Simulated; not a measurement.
# 2H-MoSSe 3 layers, 2H (AA') from above and from the side

2H-MoSSe 3 layers, 2H (AA'); a = 3.170 Å in the plane. This is the relaxed structure, by PBEsol with D3(BJ) dispersion.

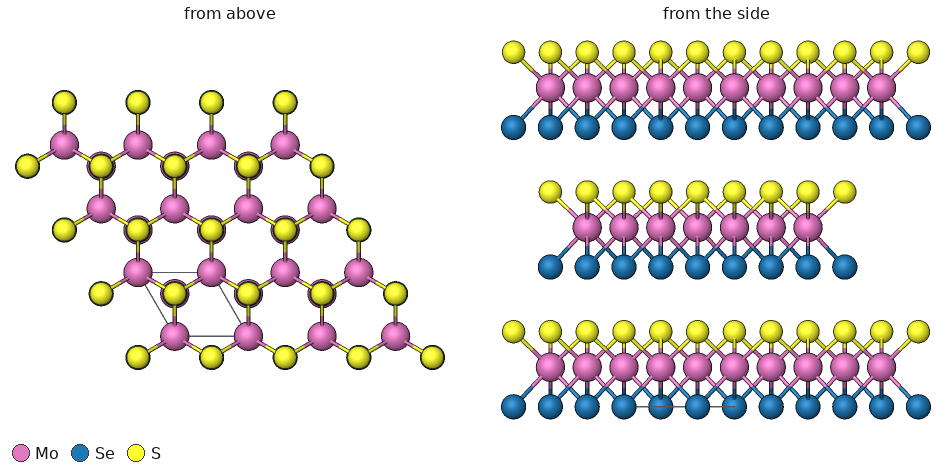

Three layers lie on one another. The gap between them, from the highest nuclei of one to the lowest of the next, measures 2.78 Å, and no bonds cross it. The closest atoms on its two sides are 3.33 Å apart. Each Mo has three Se and three S neighbours, 2.39–2.50 Å away, at the corners of a trigonal prism. Seen from above, the lower neighbours of Mo hide right under the upper ones, as in any trigonal prism that stands upright.

Cost of the run (cell relaxation, PBEsol-D3(BJ), MoSeS, 9 atoms, k-mesh 12×12×1, cutoff 420 eV): 1.7 min of wall time on 8 threads of Arm Neoverse V2, shared host.
